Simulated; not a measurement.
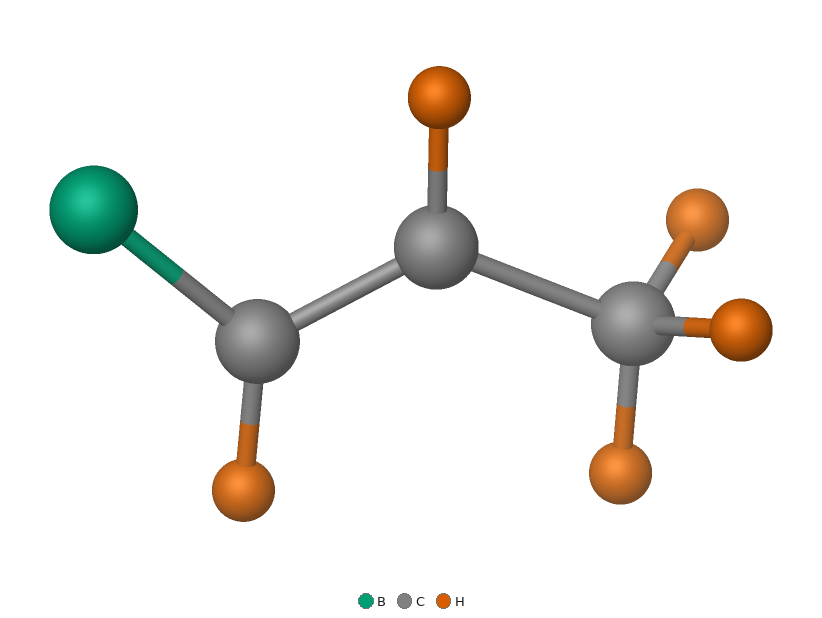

A ball-and-stick model of a molecule.

Computed geometry: PBE0-D4/def2-TZVP optimisation. No frequency run is at hand to confirm it as a minimum.

Identify the structure.

It has 9 atoms: 3 carbon, 5 hydrogen and 1 boron (C3H5B). This geometry has Cs symmetry. Coordination: 2 C trigonal planar; 1 C tetrahedral.

The PBE0-D4/def2-TZVP run behind this (9 atoms in its input) needed 8 s of wall time on 2 threads of AMD EPYC 9B45. The host was shared, and the program was a development build.
